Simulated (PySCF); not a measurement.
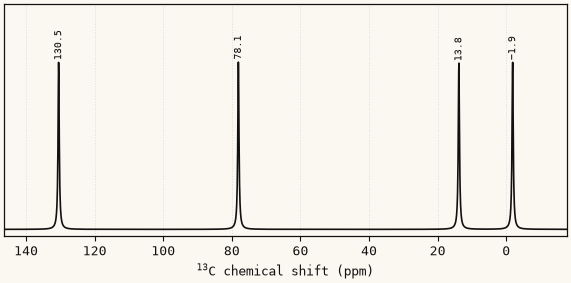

GIAO shifts, PBE0/pcSseg-1 (IEF-PCM chloroform) in PySCF, at a PBE0-D3(BJ)/def2-SVP geometry (no frequency check), against TMS for ¹³C computed at the same level. fully decoupled, line heights follow the number of nuclei, widths are arbitrary (no quadrupolar broadening); values of one conformer, averaged over methyl-type rotors and exact or near symmetry; other conformers aren't averaged in.

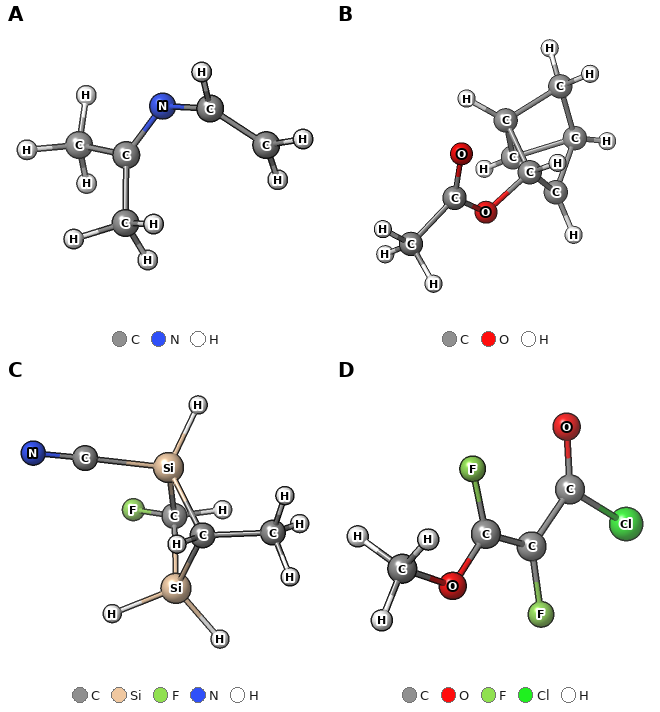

### Which structure fits the spectrum? The candidates are drawn in the second picture.

Structure C, C₄H₈FNSi₂, SMILES C[C@@H]1[SiH2][C@@H](F)[Si@H]1C#N. Its ¹³C signals: 130.5 (1 C), 78.1 (1 C), 13.8 (1 C), −1.9 (1 C) ppm.

Run times: 4 timed runs behind this (PBE0/pcSseg-1 NMR shielding; inputs of 12 to 20 atoms) took 17 to 32 s of wall time each, on one thread of various AMD EPYC, Arm Neoverse and Intel Xeon processors. The hosts were shared, so the times are rough.
